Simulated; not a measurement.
# Scatterers in a linear Au-Cl chain, part 4 of 6

Which defect blocks the current most, and in which spin?

DFT PBE, plane waves, PAW; relaxation of a chain's period (the session's first sound run).

So far, conductance of the junction (G₀): step 5 (transmission between the leads, 14 atoms, spin collinear …) 2.3e-9. Also absolute moment (μB): step 4 (relaxing the junction, 14 atoms, spin collinear, defect one …) 3.91; step 5 3.95.

### Step 7. Transmission, 14 atoms, spin none, defect one Au replaced by Na

This step: DFT PBE, plane waves, PAW; transmission of a junction in a chain.

The transmission is computed for this geometry, without spin, unlike the transmission run before.

The input, input.yaml:

```yaml
crystal:
  lattice:
    - [7.5, 0.0, 0.0]
    - [0.0, 7.5, 0.0]
    - [0.0, 0.0, 32.7267395177]
  atoms:
    - { symbol: Au, position: [0.5, 0.5, 1.0e-10] }
    - { symbol: Cl, position: [0.5, 0.5, 0.0702499806] }
    - { symbol: Au, position: [0.5, 0.5, 0.1404999616] }
    - { symbol: Cl, position: [0.5, 0.5, 0.2107499421] }
    - { symbol: Au, position: [0.5, 0.5, 0.2809999231] }
    - { symbol: Cl, position: [0.5, 0.5, 0.3512499041] }
    - { symbol: Na, position: [0.5, 0.5, 0.4298520499] }
    - { symbol: Cl, position: [0.5, 0.5, 0.5084564983] }
    - { symbol: Au, position: [0.5, 0.5, 0.5785001151] }
    - { symbol: Cl, position: [0.5, 0.5, 0.6487500961] }
    - { symbol: Au, position: [0.5, 0.5, 0.7190000766] }
    - { symbol: Cl, position: [0.5, 0.5, 0.7892500576] }
    - { symbol: Au, position: [0.5, 0.5, 0.8595000381] }
    - { symbol: Cl, position: [0.5, 0.5, 0.9297500191] }
kpoints:
  mp_grid: { grid: [1, 1, 4] }
scf:
  occupations: { method: fermi_dirac, width: 0.05 }
hamiltonian:
  xc: pbe
output:
  transmission:
    e_range: [-2, 2]
    de: 0.035
    kmesh: [1, 1]
    reduced_basis: true
    leads: [[12, 0]]
  dos: { projected: true, e_range: [-4, 3] }
  write_potential: true
  write_density: true
  volumetric_format: npy
```

Launch:

```bash
dft run input.yaml --threads 4 --pin off --max-ram 8192MiB --backend cpu --events-out ev --progress --plain --runs-dir out
```

Numbers of over 12 decimals in the logs are rounded to 6 here.

What it wrote:

```text
[...]
Crystal: 14 atoms, lattice volume = 1840.879 Å³
Basis set: ecut = 420 eV, 36029 PW (Γ)
Bands: 104, of which v1, the nominal top of the filled ones, is band 86 counted from 1 (85 counted from 0)
Symmetry: 8 space group operations
[...]
k-points: 3 of 4 (time reversal used)
[...]
SCF iter   1: F=—  HF=-87940.372687 eV  |F-HF|=—  |Δ(HF+E_count)|=         —  Δρ=1.59e-3  dr2=7.61e-2  ethr=1.77e-3  ⟨swp⟩=10.7  Hψ=1402  notcnv=0  defer=15
[...]
SCF iter   7: F=-87940.365729 eV  HF=-87940.365729 eV  |F-HF|=2.01e-8  |Δ(HF+E_count)|=   4.18e-8  Δρ=1.26e-6  dr2=2.76e-8  ethr=5.81e-11  ⟨swp⟩=94.7  Hψ=2408  notcnv=0
SCF 1 converged in 7 iterations: F = -87940.365729 eV  dr2 = 2.76e-8
[...]
transmission: 41 of 246 steps passed
transmission: 82 of 246 steps passed
[...]
transmission: 246 of 246 steps passed
[...]
Second SCF, for the conductance: iteration 1, dr2 3.271e-8 eV
Second SCF, for the conductance: iteration 2, dr2 7.642e-9 eV
Second SCF, for the conductance: iteration 3, dr2 1.636e-9 eV
transmission: 41 of 246 steps passed
transmission: 82 of 246 steps passed
[...]
transmission: 246 of 246 steps passed
SCF converged after 7 iterations
Free energy (F): -87940.365729 eV
[...]
Internal energy: -87940.365728 eV  (E = F + TS)
E sigma→0 (E₀):  -87940.365729 eV
Entropy (-TS):   -0.000001 eV (-0.000 meV/atom)
Fermi energy:    -3.043893 eV
[...]
--- Band table (eV) ---
  k-point 0: bands = [... 82 lower, -4.0383, -4.0383, -3.8335, -3.8335, -2.3010, -1.6322, -1.0319, 0.0120, ... 14 higher]
  k-point 1: bands = [... 82 lower, -4.0397, -4.0397, -3.8331, -3.8331, -2.2898, -1.6898, -0.9053, -0.2283, ... 14 higher]
  k-point 2: bands = [... 82 lower, -4.0411, -4.0411, -3.8326, -3.8326, -2.2775, -1.7394, -0.7148, -0.4664, ... 14 higher]
--- Transmission ---
  basis      : 497 plane waves across, 41 finite elements along
  points     : 1, standing for a mesh of 1 x 1
[...]
crystal 0  : Au1Cl1, at the sites [12, 0], period 4.5981 Å, over 29.89 Å; its Hamiltonian steps by up to 12.0 meV
[...]
filled         : 68.2 meV over the level at which it is neutral
    channels       : 0.000000e0 a spin
[...]
slowest decay  : 0.1548 /Å at (0.0000, 0.0000)
  junction   : crystal 0 to crystal 0, -1.85 to 26.28 Å
    transmission   : 0.000000e0 a spin
    error estimate : 0.000000e0 a spin from the reduction of the transverse basis, at the most 6.542205e-4 at -1.685000 eV
    conductance    : 7.6792e1 S/m² at 300 K (7.6743e1 on every other energy)
[...]
resistance     : 1.3012e10 Ω µm² beyond half of each lead's own
```

Elapsed: 2 min, on 4 threads of Arm Neoverse V1, shared host; peak memory 3.2 GiB; 7.1 min of CPU time.

Numbers from this step:

- transmission at the energy nearest the Fermi level, one spin: 0
- step of the lead's Hamiltonian: 12 meV
- slowest decay in the lead at the energy nearest the Fermi level: 0.1548 Å⁻¹
- conductance of the junction: 5.57e-13 G₀

Transmission, one spin against energy, zero at the Fermi level:

| energy (eV) | transmission, one spin |
| --- | --- |
| -2.0000 | 0.0109 |
| -1.7550 | 0.0157 |
| -1.6850 | 0.0996 |
| -1.5100 | 6.3e-4 |
| -1.2650 | 6.3e-4 |
| -0.9850 | 5.3e-4 |
| -0.7400 | 1.1e-4 |
| -0.4950 | 0 |
| -0.2500 | 0 |
| -0.0050 | 0 |
| 0.2400 | 0 |
| 0.4850 | 0 |
| 0.7650 | 0.00746 |
| 1.0100 | 0.0196 |
| 1.2550 | 0.0386 |
| 1.5000 | 0.0696 |
| 1.7450 | 0.123 |

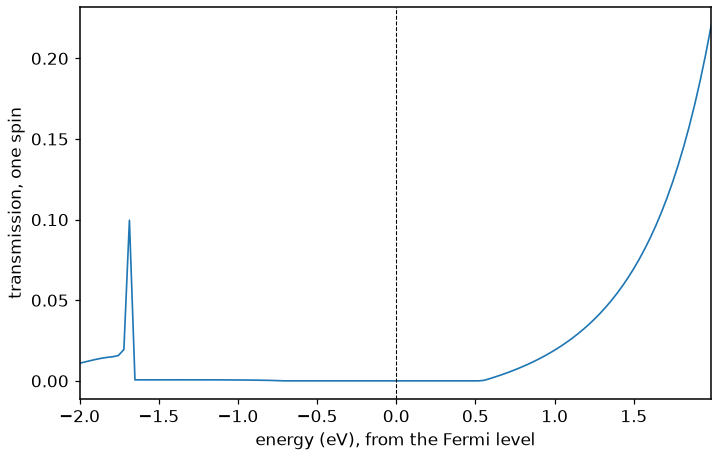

Transmission, one spin against energy.

The open channels of the lead, one spin by energy, zero at the Fermi level:

| energy (eV) | open channels of the lead, one spin |
| --- | --- |
| -2.000 | 3 |
| -1.790 | 3 |
| -1.615 | 2 |
| -1.405 | 2 |
| -1.195 | 2 |
| -0.985 | 2 |
| -0.810 | 2 |
| -0.600 | 0 |
| -0.390 | 0 |
| -0.215 | 0 |
| -0.005 | 0 |
| 0.205 | 0 |
| 0.415 | 0 |
| 0.590 | 1 |
| 0.800 | 1 |
| 1.010 | 1 |
| 1.185 | 1 |
| 1.395 | 1 |
| 1.605 | 1 |
| 1.815 | 1 |

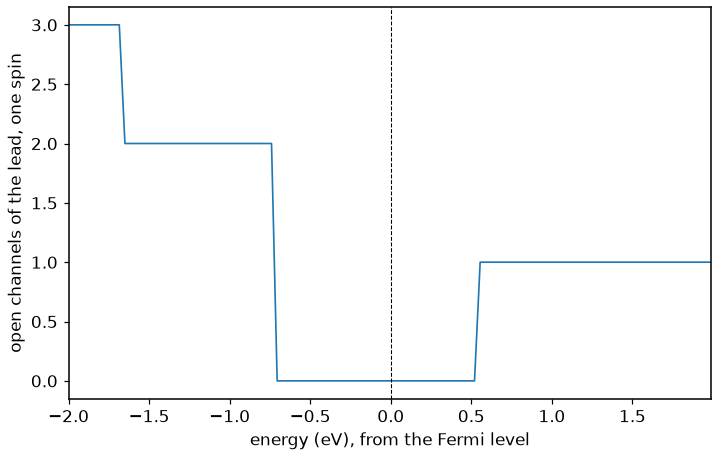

Open channels of the lead, one spin, plotted against energy.

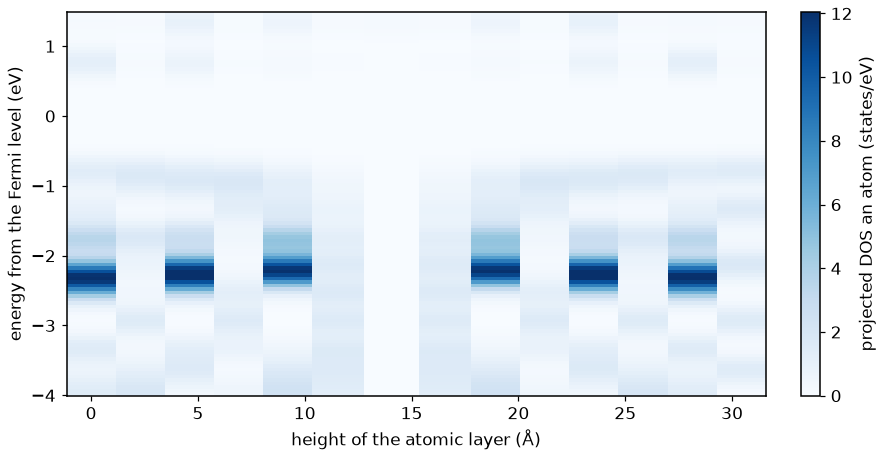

Projected DOS an atom over height of the atomic layer and energy from the Fermi level. Layers: Au Cl Au Cl Au Cl Na Cl Au Cl Au Cl Au Cl (hydrogen named only where alone); broadened by a Gaussian of 0.15 eV, since few k-points sample the long cell.

The conductance is 5.6e-13 G₀, with 0 channels a spin open in the lead. The lead's Hamiltonian steps by 12.0 meV, which the program lets pass, though it counts in the error estimate. The largest term of the program's error estimate is 107 %.

[end of part 4 of 6]

[Logs are printed without paths, hosts, clocks, repeated set-up lines and the standing remarks that a program may print on its own settings, such as how far it seeks lower states.]

[Hosts, paths, dates, database ids (printed as entryN), source tags and the programs' standing remarks are cut or masked in the printed files.]
